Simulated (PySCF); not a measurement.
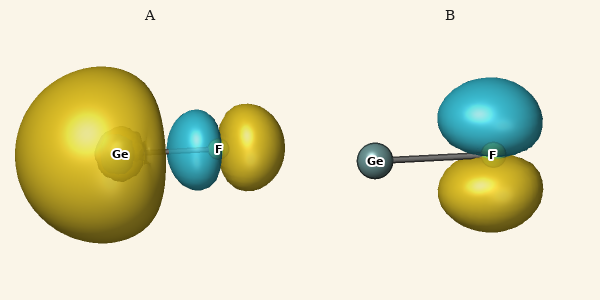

*GeF (charge −1, triplet). Two frontier β-spin orbitals, each drawn at the value that holds 80 % of its norm (yellow and cyan are the two phases), in no order; of a degenerate pair one member is drawn.*

Theory: PySCF, PBE0/def2-TZVPPD, non-relativistic Hamiltonian with scalar-relativistic core potentials where named, at a bond length of 1.871 Å.

Name the orbitals and rank them from lowest to highest energy.

Orbital B: π, occupied in this spin, −4.66 eV; mainly on F (95 %).
Orbital A: σ, occupied in this spin, −2.86 eV; mainly on Ge (75 %).
